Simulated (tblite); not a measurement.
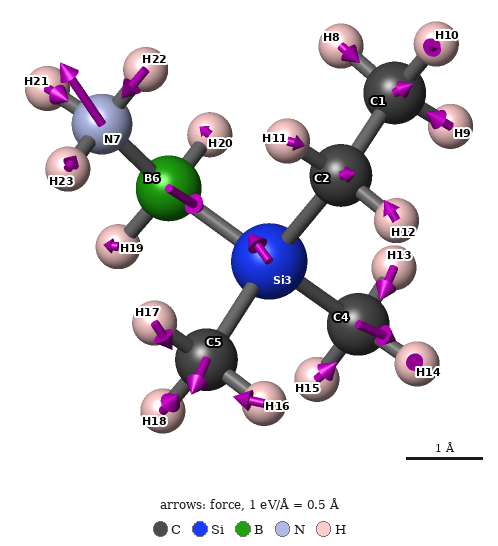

Starting geometry of C₄H₁₆BNSi with the computed forces as purple arrows. Style: ball-and-stick. Shown face on.

Level of theory: tblite 0.8.0, GFN2-xTB geometry optimisation, gas phase. 

Q: What follows when this structure is relaxed?

A: It isn't relaxed: the largest force vector, on N7, is 2.14 eV/Å. The final displacements follow the starting forces only in part (cosine between the two patterns 0.30). The atom that moves furthest after the best rigid fit is H19 (0.29 Å). By element the largest moves are H 0.29 Å, B 0.18 Å, Si 0.16 Å, C 0.15 Å, N 0.08 Å. Near-neighbour distances that change, for instance: B6–N7 1.542 → 1.654 Å, Si3–C5 1.865 → 1.931 Å, Si3–C4 1.860 → 1.918 Å, C2–Si3 1.891 → 1.941 Å. Bond angles that change, for instance: C4–Si3–B6 109.7° → 117.9°, C2–Si3–C5 108.2° → 101.5°, Si3–B6–H19 109.1° → 114.9°. The energy falls by 49.2 kJ/mol in 57 geometry steps.

Time and hardware: the GFN2-xTB geometry optimisation behind this (23 atoms in its input) took 0.8 s of wall time on one thread of Arm Neoverse N1, with a peak memory of 0.18 GiB. The host was shared, so the time is rough.
